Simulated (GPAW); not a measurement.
# Run report: CH$_{3}$NOSn, calculation of the molecule and its ions (part 1 of 3)

CH$_{3}$NOSn, computed with PBE/dzp, RKS, scalar-relativistic datasets (GPAW 26.7.0).

The geometry comes from this level: GFN2-xTB.

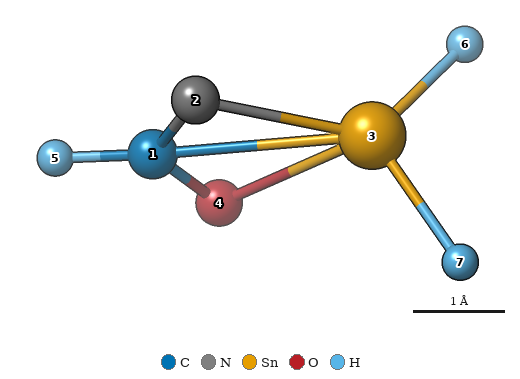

Fig. 1: The input geometry (ball-and-stick view, seen at a tilt; atoms are numbered from 1 in the order of the input). Sticks mark near contacts.

Input file (CH3NOSn.py)
```python
from ase.io import read
from gpaw import GPAW

atoms = read("CH3NOSn.xyz")
atoms.center(vacuum=4.5)

energies = {}
for name, charge, unpaired in [("neutral", 0, 0), ("oxidised", 1, 1)]:
    atoms.set_initial_magnetic_moments([unpaired / len(atoms)] * len(atoms))
    gpaw_calc = GPAW(mode="lcao",
                     basis="dzp",
                     h=0.22,
                     xc="PBE",
                     charge=charge,
                     occupations={"name": "fermi-dirac", "width": 0.0, "fixmagmom": unpaired > 0},
                     maxiter=100,
                     symmetry="off",
                     txt="-")
    atoms.calc = gpaw_calc
    energies[name] = atoms.get_potential_energy()
    print(f'{name:10} {energies[name]:12.5f} eV')

ip = energies["oxidised"] - energies["neutral"]
print(f"Vertical IP             {ip:.3f} eV")
```

File CH3NOSn.xyz
```
7

C     -0.641690    -1.154640    -0.300660
N     -0.741300    -0.743100     0.913620
Sn     0.437630     0.932330     0.510370
O      0.019330    -0.529080    -1.189820
H     -1.148860    -2.080730    -0.567470
H     -0.117900     2.517910    -0.034410
H      2.192800     1.057310     0.668370
```

Run as:
```bash
python CH3NOSn.py > CH3NOSn.log
```

Log
```
__  _  _
 | _ |_)|_||  |
 |__||  | ||/\| - 26.7.0

units:  Angstrom and eV
cores:  1
OpenMP: False

Versions:
  Python: 3.12.14
  ASE:    3.29.0
  Numpy:  2.5.5
  Scipy:  1.18.1
  Libxc:  7.0.0

Input parameters:
  mode=LCAO(),
  basis={'default': 'dzp'},
  charge=0.0,
  h=0.22,
  maxiter=100,
  occupations=Occupations(name='fermi-dirac', width=0.0, fixmagmom=False),
  symmetry=Symmetry(point_group=False, time_reversal=False),
  xc=XC(name='PBE')
         .-----------------------------.
        /|                             |
       / |                             |
      /  |                             |
     /   |                             |
    /    |                             |
   /     |                             |
  /      |                             |
 *       |                             |
 |       |               H             |
 |       |      N   Sn                 |
 |       |                             |
 |       |      C                      |
 |       |     H  O                    |
 |       .-----------------------------.
 |      /                             /
 |     /                             /
 |    /                             /
 |   /                             /
 |  /                             /
 | /                             /
 |/                             /
 *-----------------------------*

Atoms  # Å, Bohr magnetons
|   | symbol |        x |        y |        z |    initial magnetic moments |
|---|--------|----------|----------|----------|-----------------------------|
| 0 |      C | 5.007170 | 5.426090 | 5.389160 | ( 0.0000,  0.0000,  0.0000) |
| 1 |      N | 4.907560 | 5.837630 | 6.603440 | ( 0.0000,  0.0000,  0.0000) |
| 2 |     Sn | 6.086490 | 7.513060 | 6.200190 | ( 0.0000,  0.0000,  0.0000) |
| 3 |      O | 5.668190 | 6.051650 | 4.500000 | ( 0.0000,  0.0000,  0.0000) |
| 4 |      H | 4.500000 | 4.500000 | 5.122350 | ( 0.0000,  0.0000,  0.0000) |
| 5 |      H | 5.530960 | 9.098640 | 5.655410 | ( 0.0000,  0.0000,  0.0000) |
| 6 |      H | 7.841660 | 7.638040 | 6.358190 | ( 0.0000,  0.0000,  0.0000) |

Unit cell  # Å
| periodic |         x |         y |         z |   lengths |    angles |
|----------|-----------|-----------|-----------|-----------|-----------|
|       no | 12.341660 |  0.000000 |  0.000000 | 12.341660 | 90.000000 |
|       no |  0.000000 | 13.598640 |  0.000000 | 13.598640 | 90.000000 |
|       no |  0.000000 |  0.000000 | 11.103440 | 11.103440 | 90.000000 |

Number of symmetries: 1
Symmetry operations  # r_c * U_cc + t_c -> r_c
|   | kind |            matrix            |
|---|------|------------------------------|
| 0 |  E   |  1, 0, 0,  0, 1, 0,  0, 0, 1 |

BZ-sampling:
  Number of BZ points: 1
  Number of IBZ points: 1

  Monkhorst-Pack size: [1, 1, 1]
  Monkhorst-Pack shift: [0, 0, 0]

K-points  # in reciprocal-cell coordinates
|   |                                coordinates |     weight |
|---|--------------------------------------------|------------|
| 0 | (  0.00000000,   0.00000000,   0.00000000) | 1.00000000 |

basis functions: 77
Spin-components: 1 (collinear spins)
Bands:           24
Projectors:      30
Spin-degeneracy: 2
Datatype:        <class 'float'>

  Storage: CPU
  Wave functions: 14_784 bytes (14_784 per core)

Parallelization:
  kpt:    1
  domain: 1
  band:   1

Density:
  Valence electrons: 32.0
  Components: 1
  Grid points: [56 60 52]
  Charge: 0.0  # |e|

Potential:
  Grid points: [56 60 52]

species:
  C:
    name:    Carbon
    Z:       6.0
    valence: 4
    core:    2
    charge:  0.0  # [|e|]
    file:    C.PBE.gz
    compensation charges:
      type: gauss
      rc: 0.20  # [Å]
      lmax: 2
    cutoffs:
      filter: 1.14  # [Å]
      core: 1.14  # [Å]
    projectors
    | kind |    occ | energy [eV] | rcut [Å] |
    |------|--------|-------------|----------|
    |   2s |  2.000 |     -13.751 |    0.635 |
    |   2p |  2.000 |      -5.284 |    0.635 |
    |    s |        |      13.461 |    0.635 |
    |    p |        |      21.927 |    0.635 |
    |    d |        |       0.000 |    0.635 |

    LCAO basis set for C:
      Name: dzp
      File: C.dzp.basis.gz
      Number of radial functions: 5
      Number of spherical harmonics: 13
        l=0, rc=5.5469 Bohr: 2s-sz confined orbital
        l=1, rc=6.6719 Bohr: 2p-sz confined orbital
        l=0, rc=3.0312 Bohr: 2s-dz split-valence wave
        l=1, rc=3.7500 Bohr: 2p-dz split-valence wave
        l=2, rc=6.6719 Bohr: d-type Gaussian polarization
      Number of RI-basis functions 0

  N:
    name:    Nitrogen
    Z:       7.0
    valence: 5
    core:    2
    charge:  0.0  # [|e|]
    file:    N.PBE.gz
    compensation charges:
      type: gauss
      rc: 0.18  # [Å]
      lmax: 2
    cutoffs:
      filter: 1.11  # [Å]
      core: 0.96  # [Å]
    projectors
    | kind |    occ | energy [eV] | rcut [Å] |
    |------|--------|-------------|----------|
    |   2s |  2.000 |     -18.583 |    0.603 |
    |   2p |  3.000 |      -7.089 |    0.529 |
    |    s |        |       8.629 |    0.603 |
    |    p |        |      20.123 |    0.529 |
    |    d |        |       0.000 |    0.577 |

    LCAO basis set for N:
      Name: dzp
      File: N.dzp.basis.gz
      Number of radial functions: 5
      Number of spherical harmonics: 13
        l=0, rc=4.8594 Bohr: 2s-sz confined orbital
        l=1, rc=6.0625 Bohr: 2p-sz confined orbital
        l=0, rc=2.6094 Bohr: 2s-dz split-valence wave
        l=1, rc=3.2656 Bohr: 2p-dz split-valence wave
        l=2, rc=6.0625 Bohr: d-type Gaussian polarization
      Number of RI-basis functions 0

  Sn:
    name:    Tin
    Z:       50.0
    valence: 14
    core:    36
    charge:  0.0  # [|e|]
    file:    Sn.PBE.gz
    compensation charges:
      type: gauss
      rc: 0.38  # [Å]
      lmax: 2
    cutoffs:
      filter: 2.23  # [Å]
      core: 2.35  # [Å]
    projectors
    | kind |    occ | energy [eV] | rcut [Å] |
    |------|--------|-------------|----------|
    |   5s |  2.000 |     -10.538 |    1.201 |
    |   5p |  2.000 |      -3.696 |    1.270 |
    |   4d | 10.000 |     -25.845 |    1.185 |
    |    s |        |      16.674 |    1.201 |
    |    p |        |      23.515 |    1.270 |
    |    d |        |       1.367 |    1.185 |

    LCAO basis set for Sn:
      Name: dzp
      File: Sn.dzp.basis.gz
      Number of radial functions: 7
      Number of spherical harmonics: 23
        l=0, rc=7.1250 Bohr: 5s-sz confined orbital
        l=1, rc=9.5469 Bohr: 5p-sz confined orbital
        l=2, rc=4.0625 Bohr: 4d-sz confined orbital
        l=0, rc=4.1250 Bohr: 5s-dz split-valence wave
        l=1, rc=5.6719 Bohr: 5p-dz split-valence wave
        l=2, rc=2.5938 Bohr: 4d-dz split-valence wave
        l=2, rc=9.5469 Bohr: d-type Gaussian polarization
      Number of RI-basis functions 0

  O:
    name:    Oxygen
    Z:       8.0
    valence: 6
    core:    2
    charge:  0.0  # [|e|]
    file:    O.PBE.gz
    compensation charges:
      type: gauss
      rc: 0.21  # [Å]
      lmax: 2
    cutoffs:
      filter: 1.17  # [Å]
      core: 0.83  # [Å]
    projectors
    | kind |    occ | energy [eV] | rcut [Å] |
    |------|--------|-------------|----------|
    |   2s |  2.000 |     -23.961 |    0.688 |
    |   2p |  4.000 |      -9.029 |    0.598 |
    |    s |        |       3.251 |    0.688 |
    |    p |        |      18.182 |    0.598 |
    |    d |        |       0.000 |    0.619 |

    LCAO basis set for O:
      Name: dzp
      File: O.dzp.basis.gz
      Number of radial functions: 5
      Number of spherical harmonics: 13
        l=0, rc=4.3438 Bohr: 2s-sz confined orbital
        l=1, rc=5.3906 Bohr: 2p-sz confined orbital
        l=0, rc=2.2969 Bohr: 2s-dz split-valence wave
        l=1, rc=2.8906 Bohr: 2p-dz split-valence wave
        l=2, rc=5.3906 Bohr: d-type Gaussian polarization
      Number of RI-basis functions 0

  H:
    name:    Hydrogen
    Z:       1.0
    valence: 1
    core:    0
    charge:  0.0  # [|e|]
    file:    H.PBE.gz
    compensation charges:
      type: gauss
      rc: 0.15  # [Å]
      lmax: 2
    cutoffs:
      filter: 0.85  # [Å]
      core: 0.53  # [Å]
    projectors
    | kind |    occ | energy [eV] | rcut [Å] |
    |------|--------|-------------|----------|
    |   1s |  1.000 |      -6.494 |    0.476 |
    |    s |        |      20.717 |    0.476 |
    |    p |        |       0.000 |    0.476 |

    LCAO basis set for H:
      Name: dzp
      File: H.dzp.basis.gz
      Number of radial functions: 3
      Number of spherical harmonics: 5
        l=0, rc=6.4219 Bohr: 1s-sz confined orbital
        l=0, rc=3.6094 Bohr: 1s-dz split-valence wave
        l=1, rc=6.4219 Bohr: p-type Gaussian polarization
      Number of RI-basis functions 0

Reference energy: -172598.365715  # eV

eigensolver:
  <gpaw.new.lcao.eigensolver.LCAOEigensolver object at 0x7f3fd1e64920>
density mixing:
  MSR1-Mixer
  Pratt-step length: 0.05
  Maximum mixing coefficient: 0.75
  Old densities: 10
  SVD Regularization: 0.005
  Good broyden scale: 1.0
  Trust region scale: 1.0
  Backstep threshold: 4.0
  History deletion threshold: 6.0
  Fourier metric: weight=20.0, sigma=0.015

occupation numbers:
  # Zero width

FastPoissonSolver using
    Stencil: 6*3+1=19 point O(h^6) finite-difference Laplacian
    FFT axes: []
    FST axes: [np.int64(2), np.int64(0), np.int64(1)]

xc functional:
  name: PBE with 2 nearest neighbor stencil
interpolation: tri-quintic # 5. degree polynomial

         .-----------------------------.
        /|                             |
       / |                             |
      /  |                             |
     /   |                             |
    /    |                             |
   /     |                             |
  /      |                             |
 *       |                             |
 |       |               H             |
 |       |      N   Sn                 |
 |       |                             |
 |       |      C                      |
 |       |     H  O                    |
 |       .-----------------------------.
 |      /                             /
 |     /                             /
 |    /                             /
 |   /                             /
 |  /                             /
 | /                             /
 |/                             /
 *-----------------------------*

Atoms  # Å, Bohr magnetons
|   | symbol |        x |        y |        z |    initial magnetic moments |
|---|--------|----------|----------|----------|-----------------------------|
| 0 |      C | 5.007170 | 5.426090 | 5.389160 | ( 0.0000,  0.0000,  0.0000) |
| 1 |      N | 4.907560 | 5.837630 | 6.603440 | ( 0.0000,  0.0000,  0.0000) |
| 2 |     Sn | 6.086490 | 7.513060 | 6.200190 | ( 0.0000,  0.0000,  0.0000) |
| 3 |      O | 5.668190 | 6.051650 | 4.500000 | ( 0.0000,  0.0000,  0.0000) |
| 4 |      H | 4.500000 | 4.500000 | 5.122350 | ( 0.0000,  0.0000,  0.0000) |
| 5 |      H | 5.530960 | 9.098640 | 5.655410 | ( 0.0000,  0.0000,  0.0000) |
| 6 |      H | 7.841660 | 7.638040 | 6.358190 | ( 0.0000,  0.0000,  0.0000) |

Unit cell  # Å
| periodic |         x |         y |         z |   lengths |    angles |
|----------|-----------|-----------|-----------|-----------|-----------|
|       no | 12.341660 |  0.000000 |  0.000000 | 12.341660 | 90.000000 |
|       no |  0.000000 | 13.598640 |  0.000000 | 13.598640 | 90.000000 |
|       no |  0.000000 |  0.000000 | 11.103440 | 11.103440 | 90.000000 |

Number of symmetries: 1
Symmetry operations  # r_c * U_cc + t_c -> r_c
|   | kind |            matrix            |
|---|------|------------------------------|
| 0 |  E   |  1, 0, 0,  0, 1, 0,  0, 0, 1 |

BZ-sampling:
  Number of BZ points: 1
  Number of IBZ points: 1

  Monkhorst-Pack size: [1, 1, 1]
  Monkhorst-Pack shift: [0, 0, 0]

K-points  # in reciprocal-cell coordinates
|   |                                coordinates |     weight |
|---|--------------------------------------------|------------|
| 0 | (  0.00000000,   0.00000000,   0.00000000) | 1.00000000 |

basis functions: 77
Spin-components: 1 (collinear spins)
Bands:           24
Projectors:      30
Spin-degeneracy: 2
Datatype:        <class 'float'>

  Storage: CPU
  Wave functions: 14_784 bytes (14_784 per core)

Parallelization:
  kpt:    1
  domain: 1
  band:   1

Density:
  Valence electrons: 32.0
  Components: 1
  Grid points: [56 60 52]
  Charge: 0.0  # |e|

Potential:
  Grid points: [56 60 52]
```

Cost: the GPAW run behind this (7 atoms in its input) needed 74 s of wall time on one thread of Intel Xeon at 2.5 GHz (Skylake/Cascade Lake). The host was shared, so the time is rough.
